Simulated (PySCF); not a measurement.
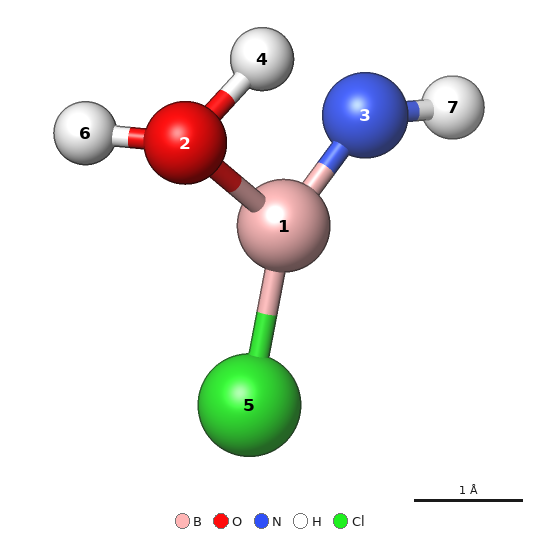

The picture comes from a calculation with PySCF.

The view is orthographic, and the bar gives the scale. Geometry: start.

Give an XYZ file in the frame of the picture: x to the right, y up, z towards the viewer, origin at the mean of the atomic positions.

```xyz
7
BClH3NO
B    0.14  -0.52  -0.12
O   -0.78   0.25   0.90
N    0.90   0.51  -0.48
H   -0.07   1.03   0.48
Cl  -0.18  -2.20  -0.37
H   -1.71   0.34   0.67
H    1.71   0.58  -1.07
```

Run time: a run of the PBE0-D4/def2-SVP calculation behind this (7 atoms in its input) took 44 s on 4 threads of Arm Neoverse V1. The host was shared with other jobs, which can slow a run.
